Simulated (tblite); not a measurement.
# Geometry relaxation, with input and output: CH₇FOSSi₂

System: CH₇FOSSi₂.
Method: GFN2-xTB geometry optimisation, gas phase (tblite 0.8.0).

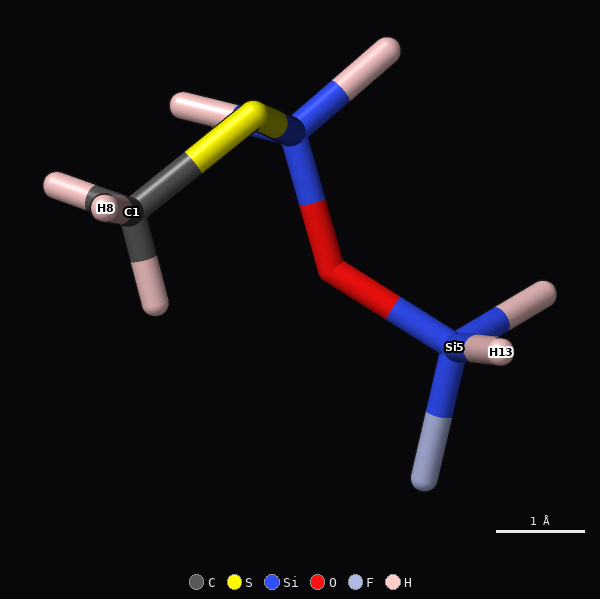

**Figure 1.** The input geometry (stick view, seen at a tilt; atoms are numbered from 1 in the order of the input).

Input file
```
{"job": {"xc": "GFN2-xTB", "basis": "xTB", "kind": "relax"}, "charge": 0, "multiplicity": 1}
C     -2.464300    -0.068800     0.004400
S     -1.366400     0.283100     1.375800
Si     0.312300     1.232400     0.444100
O      0.999500     0.166300    -0.599700
Si     2.135500    -1.036500    -0.516200
F      2.351500    -1.603200    -2.008000
H     -1.997200    -0.730600    -0.722900
H     -3.367900    -0.551100     0.388500
H     -2.764700     0.856900    -0.494100
H     -0.201600     2.404000    -0.314000
H      1.275400     1.662100     1.468600
H      3.412900    -0.482400    -0.020200
H      1.670600    -2.131700     0.368000
```

The first line tells a small driver script what to run in tblite; the rest is the geometry in Å.

Launched with:
```bash
OMP_NUM_THREADS=1 python <driver script> task.json out
```

Log
```
step      E/eV     max force
  0    -582.56844    0.998
  1    -582.61846    0.540
  2    -582.65780    0.338
  3    -582.66988    0.353
  4    -582.68581    0.326
  5    -582.69806    0.331
  6    -582.71315    0.281
  7    -582.72359    0.322
  8    -582.73030    0.208
  9    -582.73371    0.144
 10    -582.73690    0.144
 11    -582.74042    0.217
 12    -582.74408    0.236
 13    -582.74752    0.161
 14    -582.75022    0.116
 15    -582.75198    0.110
 16    -582.75337    0.147
 17    -582.75502    0.138
 18    -582.75716    0.132
 19    -582.75943    0.133
 20    -582.76133    0.101
 21    -582.76302    0.125
 22    -582.76497    0.136
 23    -582.76763    0.198
 24    -582.77089    0.211
 25    -582.77384    0.150
 26    -582.77602    0.141
 27    -582.77799    0.127
 28    -582.78018    0.149
 29    -582.78234    0.136
 30    -582.78403    0.100
 31    -582.78509    0.105
 32    -582.78585    0.085
 33    -582.78674    0.103
 34    -582.78781    0.093
 35    -582.78880    0.077
 36    -582.78942    0.063
 37    -582.78975    0.080
 38    -582.79010    0.054
 39    -582.79064    0.043
 40    -582.79113    0.052
 41    -582.79160    0.051
 42    -582.79183    0.037
 43    -582.79183    0.037
 44    -582.79194    0.037
 45    -582.79229    0.043
 46    -582.79238    0.040
 47    -582.79256    0.028
 48    -582.79269    0.030
 49    -582.79291    0.052
 50    -582.79312    0.053
 51    -582.79330    0.036
 52    -582.79344    0.040
 53    -582.79358    0.040
 54    -582.79381    0.051
 55    -582.79419    0.064
 56    -582.79471    0.063
 57    -582.79525    0.074
 58    -582.79573    0.069
 59    -582.79620    0.055
 60    -582.79677    0.067
 61    -582.79758    0.087
 62    -582.79859    0.114
 63    -582.79958    0.097
 64    -582.80046    0.088
 65    -582.80126    0.074
 66    -582.80204    0.092
 67    -582.80289    0.113
 68    -582.80362    0.085
 69    -582.80415    0.074
 70    -582.80471    0.068
 71    -582.80552    0.110
 72    -582.80653    0.128
 73    -582.80743    0.106
 74    -582.80784    0.114
 75    -582.80846    0.067
 76    -582.80894    0.053
 77    -582.81042    0.100
 78    -582.81200    0.112
 79    -582.81349    0.121
 80    -582.81416    0.069
 81    -582.81476    0.061
 82    -582.81519    0.065
 83    -582.81593    0.079
 84    -582.81663    0.070
 85    -582.81726    0.061
 86    -582.81771    0.050
 87    -582.81808    0.055
 88    -582.81846    0.062
 89    -582.81886    0.054
 90    -582.81929    0.055
 91    -582.81968    0.045
 92    -582.81995    0.032
 93    -582.82009    0.027
 94    -582.82017    0.025
 95    -582.82024    0.027
 96    -582.82034    0.036
 97    -582.82046    0.029
 98    -582.82056    0.024
 99    -582.82066    0.026
100    -582.82081    0.047
101    -582.82106    0.075
102    -582.82138    0.084
103    -582.82168    0.063
104    -582.82192    0.037
105    -582.82217    0.056
106    -582.82263    0.073
107    -582.82335    0.093
108    -582.82406    0.073
109    -582.82449    0.053
110    -582.82475    0.058
111    -582.82507    0.067
112    -582.82564    0.079
113    -582.82648    0.087
114    -582.82718    0.070
115    -582.82765    0.039
116    -582.82785    0.034
117    -582.82796    0.026
118    -582.82809    0.022
119    -582.82826    0.025
120    -582.82840    0.025
121    -582.82848    0.015
122    -582.82851    0.013
123    -582.82854    0.014
124    -582.82857    0.016
125    -582.82862    0.016
126    -582.82869    0.015
127    -582.82876    0.022
128    -582.82883    0.025
129    -582.82889    0.019
130    -582.82895    0.018
131    -582.82905    0.019
132    -582.82916    0.028
133    -582.82928    0.039
134    -582.82939    0.040
135    -582.82952    0.031
136    -582.82968    0.030
137    -582.82986    0.028
138    -582.83003    0.027
139    -582.83021    0.034
140    -582.83039    0.026
141    -582.83061    0.036
142    -582.83079    0.037
143    -582.83093    0.026
144    -582.83102    0.020
145    -582.83109    0.021
146    -582.83115    0.021
147    -582.83120    0.017
148    -582.83125    0.018
149    -582.83129    0.015
150    -582.83132    0.011
151    -582.83134    0.012
152    -582.83136    0.011
153    -582.83138    0.008
154    -582.83140    0.008
155    -582.83141    0.009
156    -582.83142    0.009
157    -582.83144    0.009
158    -582.83145    0.010
159    -582.83147    0.010
160    -582.83149    0.012
161    -582.83151    0.013
162    -582.83153    0.013
163    -582.83155    0.014
164    -582.83158    0.014
165    -582.83162    0.021
166    -582.83167    0.024
167    -582.83174    0.020
168    -582.83181    0.023
169    -582.83189    0.023
170    -582.83197    0.028
171    -582.83208    0.036
172    -582.83219    0.036
173    -582.83234    0.033
174    -582.83244    0.032
175    -582.83253    0.027
176    -582.83258    0.021
177    -582.83262    0.016
178    -582.83264    0.017
179    -582.83266    0.012
180    -582.83267    0.009
181    -582.83268    0.007
182    -582.83269    0.005
183    -582.83269    0.005
184    -582.83269    0.005
185    -582.83269    0.004
186    -582.83270    0.003
```

Trajectory as extended XYZ (Å, eV, eV/Å), 12 frames, from step=0 to step=186
```
13
Properties=species:S:1:pos:R:3:forces:R:3 step=0 energy=-582.56844
C    -2.4643   -0.0688    0.0044   -0.6390  -0.0180  -0.7660
S    -1.3664    0.2831    1.3758    0.3800   0.0650   0.6400
Si    0.3123    1.2324    0.4441    0.0370   0.3620  -0.3370
O     0.9995    0.1663   -0.5997    0.6040  -0.3890   0.3200
Si    2.1355   -1.0365   -0.5162   -0.1810   0.2260   0.4260
F     2.3515   -1.6032   -2.0080   -0.2190   0.3100   0.4700
H    -1.9972   -0.7306   -0.7229    0.0870   0.0210   0.0900
H    -3.3679   -0.5511    0.3885    0.2880   0.0810   0.0850
H    -2.7647    0.8569   -0.4941    0.1120  -0.0920   0.0970
H    -0.2016    2.4040   -0.3140    0.2560  -0.5790   0.0390
H     1.2754    1.6621    1.4686   -0.3220  -0.2750  -0.1840
H     3.4129   -0.4824   -0.0202   -0.4240  -0.0750  -0.3610
H     1.6706   -2.1317    0.3680    0.0220   0.3640  -0.5200
13
Properties=species:S:1:pos:R:3:forces:R:3 step=16 energy=-582.75337
C    -2.4473   -0.0624   -0.0007   -0.0150   0.0120  -0.0550
S    -1.3584    0.3098    1.4121   -0.0700  -0.0140   0.1280
Si    0.2979    1.2451    0.4502   -0.0040  -0.0080  -0.0050
O     1.0652    0.1740   -0.4944    0.0270   0.0060  -0.0110
Si    2.1440   -1.0265   -0.4661    0.0090  -0.0320   0.0080
F     2.2381   -1.4962   -1.9911   -0.0130   0.0210  -0.0100
H    -1.9392   -0.7160   -0.7007    0.0530  -0.0320  -0.0080
H    -3.3311   -0.5528    0.3929    0.0280  -0.0120   0.0360
H    -2.7282    0.8658   -0.4845   -0.0270   0.0460  -0.0490
H    -0.1470    2.2418   -0.5060   -0.0050   0.0380   0.0190
H     1.1653    1.6216    1.5499   -0.0380   0.0790  -0.0170
H     3.4242   -0.4673   -0.0826    0.0330  -0.0460  -0.0270
H     1.6122   -2.1365    0.2955    0.0210  -0.0590  -0.0100
13
Properties=species:S:1:pos:R:3:forces:R:3 step=33 energy=-582.78674
C    -2.4108   -0.0583   -0.0108   -0.0160  -0.0240  -0.0170
S    -1.4427    0.4263    1.4541    0.0220   0.0100   0.0460
Si    0.2643    1.2898    0.5019    0.0290   0.0490   0.0130
O     1.1431    0.1466   -0.2387   -0.0040   0.0300   0.0110
Si    2.1597   -1.0857   -0.4677   -0.0410   0.0220  -0.0350
F     2.0906   -1.3797   -2.0406   -0.0280   0.0250  -0.0230
H    -1.8105   -0.7011   -0.6457    0.0080   0.0050  -0.0380
H    -3.2800   -0.5987    0.3459   -0.0220  -0.0110   0.0210
H    -2.7228    0.8349   -0.5426    0.0020  -0.0230  -0.0410
H    -0.1826    2.1763   -0.5662    0.0590  -0.0690   0.0490
H     1.0316    1.8623    1.5927   -0.0010  -0.0080  -0.0510
H     3.5078   -0.6383   -0.1888    0.0080   0.0140   0.0250
H     1.6479   -2.2739    0.1809   -0.0160  -0.0200   0.0390
13
Properties=species:S:1:pos:R:3:forces:R:3 step=50 energy=-582.79312
C    -2.3862   -0.0751   -0.0212   -0.0070  -0.0120  -0.0080
S    -1.4708    0.4787    1.4565   -0.0030  -0.0010   0.0080
Si    0.2649    1.3142    0.5322    0.0330   0.0410  -0.0020
O     1.1889    0.1398   -0.0884   -0.0050   0.0150  -0.0140
Si    2.1426   -1.1000   -0.4708   -0.0250   0.0170  -0.0090
F     1.9680   -1.2796   -2.0544   -0.0070  -0.0010   0.0070
H    -1.7541   -0.7137   -0.6295    0.0180   0.0010  -0.0010
H    -3.2471   -0.6326    0.3305   -0.0100  -0.0040   0.0130
H    -2.7126    0.7934   -0.5848    0.0010  -0.0150  -0.0230
H    -0.1416    2.1295   -0.6038    0.0160  -0.0200   0.0310
H     0.9992    1.9595    1.6022   -0.0070  -0.0040  -0.0050
H     3.5148   -0.7049   -0.2334    0.0110   0.0030  -0.0030
H     1.6295   -2.3086    0.1393   -0.0150  -0.0210   0.0060
13
Properties=species:S:1:pos:R:3:forces:R:3 step=67 energy=-582.80289
C    -2.3089   -0.1673   -0.0437    0.0120   0.0180  -0.0140
S    -1.4766    0.5734    1.4034   -0.0870  -0.0500   0.0530
Si    0.2972    1.4059    0.5623    0.0470   0.0190  -0.0340
O     1.1840    0.2445   -0.1338    0.0050  -0.0290  -0.0210
Si    2.0333   -1.0765   -0.4901    0.0000  -0.0080   0.0090
F     1.8189   -1.2983   -2.0641   -0.0050   0.0250   0.0490
H    -1.6380   -0.8471   -0.5597    0.0440   0.0180   0.0370
H    -3.1667   -0.7101    0.3408    0.0250   0.0120  -0.0170
H    -2.6389    0.6218   -0.7121    0.0040  -0.0030  -0.0070
H    -0.0093    2.3221   -0.5233   -0.0320   0.0060  -0.0120
H     1.0146    1.9374    1.7043    0.0090  -0.0100  -0.0090
H     3.4317   -0.7691   -0.2702   -0.0100  -0.0090  -0.0260
H     1.4543   -2.2360    0.1603   -0.0120   0.0120  -0.0080
13
Properties=species:S:1:pos:R:3:forces:R:3 step=84 energy=-582.81663
C    -2.1442   -0.2503   -0.0656   -0.0190   0.0030  -0.0150
S    -1.5312    0.6856    1.3724    0.0490   0.0180   0.0290
Si    0.2939    1.4947    0.6019    0.0150  -0.0670  -0.0160
O     1.1240    0.3380   -0.1749    0.0130  -0.0180   0.0150
Si    1.8709   -1.0518   -0.5055   -0.0200   0.0120   0.0190
F     1.5992   -1.2897   -2.0679   -0.0210  -0.0040   0.0590
H    -1.3700   -0.9224   -0.4201    0.0210  -0.0160  -0.0140
H    -3.0058   -0.8129    0.2755   -0.0050  -0.0350   0.0080
H    -2.4432    0.4350   -0.8514    0.0160   0.0340  -0.0230
H     0.0289    2.4847   -0.4286    0.0010   0.0120  -0.0100
H     1.0522    1.8944    1.7702   -0.0110   0.0280   0.0030
H     3.2992   -0.8673   -0.3396   -0.0540   0.0230  -0.0050
H     1.2219   -2.1374    0.2081    0.0150   0.0090  -0.0490
13
Properties=species:S:1:pos:R:3:forces:R:3 step=101 energy=-582.82106
C    -2.1066   -0.2523   -0.0740   -0.0020  -0.0020  -0.0110
S    -1.5170    0.6625    1.3899   -0.0070   0.0020  -0.0120
Si    0.2860    1.5061    0.6107    0.0190  -0.0720   0.0060
O     1.1205    0.3345   -0.1354    0.0220  -0.0080  -0.0060
Si    1.8418   -1.0599   -0.4960   -0.0040   0.0140  -0.0120
F     1.5281   -1.2929   -2.0510   -0.0140   0.0150   0.0160
H    -1.3219   -0.9124   -0.4326   -0.0140   0.0180   0.0050
H    -2.9687   -0.8304    0.2407    0.0090  -0.0030   0.0110
H    -2.3962    0.4508   -0.8486    0.0060  -0.0030  -0.0060
H     0.0107    2.4744   -0.4372   -0.0130   0.0110  -0.0150
H     1.0411    1.9449    1.7657   -0.0010   0.0210   0.0180
H     3.2683   -0.8607   -0.3576    0.0060  -0.0040  -0.0050
H     1.2094   -2.1642    0.1996   -0.0070   0.0110   0.0120
13
Properties=species:S:1:pos:R:3:forces:R:3 step=118 energy=-582.82809
C    -2.0498   -0.2708   -0.1159   -0.0010   0.0110   0.0030
S    -1.4919    0.6100    1.3805    0.0080   0.0080   0.0010
Si    0.2973    1.5154    0.6400    0.0060   0.0150  -0.0010
O     1.2656    0.3758    0.0130   -0.0140  -0.0010   0.0100
Si    1.8068   -1.0607   -0.4756   -0.0010  -0.0010   0.0090
F     1.2848   -1.2274   -1.9838   -0.0090   0.0030  -0.0080
H    -1.2471   -0.8989   -0.4904   -0.0070  -0.0060  -0.0050
H    -2.8982   -0.8804    0.1764    0.0060   0.0020  -0.0090
H    -2.3505    0.4506   -0.8692   -0.0070  -0.0110  -0.0040
H    -0.0117    2.4173   -0.4595    0.0060  -0.0200  -0.0070
H     0.9654    2.0743    1.7965    0.0060  -0.0180   0.0070
H     3.2495   -0.9721   -0.5078    0.0080   0.0180  -0.0070
H     1.1756   -2.1326    0.2700   -0.0010   0.0010   0.0100
13
Properties=species:S:1:pos:R:3:forces:R:3 step=135 energy=-582.82952
C    -2.0477   -0.2730   -0.1282   -0.0050   0.0050  -0.0050
S    -1.5072    0.6293    1.3627   -0.0060   0.0030  -0.0010
Si    0.3022    1.5171    0.6504    0.0100   0.0280  -0.0030
O     1.2729    0.3630    0.0572   -0.0090   0.0160  -0.0060
Si    1.8021   -1.0627   -0.4698    0.0140   0.0070  -0.0090
F     1.2232   -1.2205   -1.9591   -0.0070  -0.0100   0.0090
H    -1.2384   -0.8961   -0.4966    0.0060   0.0010   0.0100
H    -2.8897   -0.8904    0.1662    0.0060   0.0030   0.0050
H    -2.3567    0.4351   -0.8906    0.0010   0.0080  -0.0010
H     0.0240    2.4110   -0.4651    0.0040  -0.0210   0.0180
H     0.9679    2.0705    1.8123   -0.0280  -0.0120  -0.0080
H     3.2406   -0.9476   -0.5651   -0.0010  -0.0120  -0.0010
H     1.2024   -2.1353    0.3001    0.0150  -0.0160  -0.0070
13
Properties=species:S:1:pos:R:3:forces:R:3 step=152 energy=-582.83136
C    -2.0524   -0.2620   -0.1430   -0.0010   0.0000  -0.0010
S    -1.5527    0.6881    1.3314   -0.0010  -0.0020   0.0110
Si    0.3015    1.5151    0.6647    0.0020  -0.0030   0.0000
O     1.2559    0.3313    0.1031    0.0030   0.0040  -0.0010
Si    1.8090   -1.0675   -0.4685    0.0020   0.0000  -0.0080
F     1.1389   -1.2471   -1.9170    0.0030  -0.0040   0.0030
H    -1.2239   -0.8755   -0.4824    0.0050  -0.0060   0.0000
H    -2.8836   -0.8911    0.1564   -0.0050   0.0040  -0.0030
H    -2.3658    0.4202   -0.9269    0.0000   0.0030  -0.0030
H     0.0836    2.4110   -0.4611    0.0020   0.0010   0.0010
H     0.9430    2.0502    1.8475   -0.0040   0.0000  -0.0020
H     3.2333   -0.9029   -0.6597   -0.0030   0.0050  -0.0030
H     1.3087   -2.1693    0.3298   -0.0030  -0.0030   0.0070
13
Properties=species:S:1:pos:R:3:forces:R:3 step=169 energy=-582.83189
C    -2.0606   -0.2541   -0.1489    0.0070   0.0050   0.0020
S    -1.5600    0.6800    1.3367    0.0120  -0.0120  -0.0140
Si    0.2968    1.5052    0.6733    0.0080  -0.0010  -0.0060
O     1.2484    0.3252    0.0985    0.0040   0.0040   0.0050
Si    1.8216   -1.0670   -0.4698   -0.0100   0.0100  -0.0050
F     1.1197   -1.2886   -1.8974    0.0000   0.0040   0.0050
H    -1.2433   -0.8894   -0.4760    0.0010   0.0020   0.0090
H    -2.9140   -0.8615    0.1338    0.0050   0.0210  -0.0070
H    -2.3388    0.4401   -0.9359   -0.0100  -0.0120   0.0040
H     0.0863    2.4039   -0.4512   -0.0140   0.0110   0.0020
H     0.9387    2.0401    1.8565   -0.0050  -0.0130  -0.0060
H     3.2349   -0.8697   -0.7053    0.0010   0.0030   0.0000
H     1.3659   -2.1638    0.3600    0.0000  -0.0190   0.0130
13
Properties=species:S:1:pos:R:3:forces:R:3 step=186 energy=-582.83270
C    -2.0542   -0.2523   -0.1634   -0.0010   0.0000  -0.0010
S    -1.5584    0.6611    1.3354    0.0000  -0.0020  -0.0020
Si    0.2941    1.5018    0.6822    0.0000   0.0020   0.0000
O     1.2482    0.3377    0.0805    0.0000   0.0000   0.0010
Si    1.8223   -1.0620   -0.4681    0.0010   0.0000  -0.0020
F     1.0606   -1.3415   -1.8541    0.0000  -0.0010   0.0010
H    -1.2593   -0.9306   -0.4576    0.0000   0.0010   0.0000
H    -2.9474   -0.8124    0.0915    0.0010   0.0000   0.0010
H    -2.2708    0.4485   -0.9635    0.0000   0.0000   0.0010
H     0.0712    2.4224   -0.4224    0.0000   0.0010   0.0000
H     0.9379    2.0125    1.8746    0.0000   0.0000   0.0000
H     3.2182   -0.8416   -0.7766   -0.0010   0.0000   0.0010
H     1.4331   -2.1432    0.4158    0.0000   0.0000   0.0000
```

Results in brief

| quantity | value |
| --- | --- |
| outcome | converged |
| total energy | −582.8327 eV |
| hardware | 1 CPU thread, shared host |
| wall time | 1.4 s |
| peak memory | 0.18 GiB |

Hardware: one thread of Intel Xeon at 2.8 GHz. The machine was shared with other jobs.
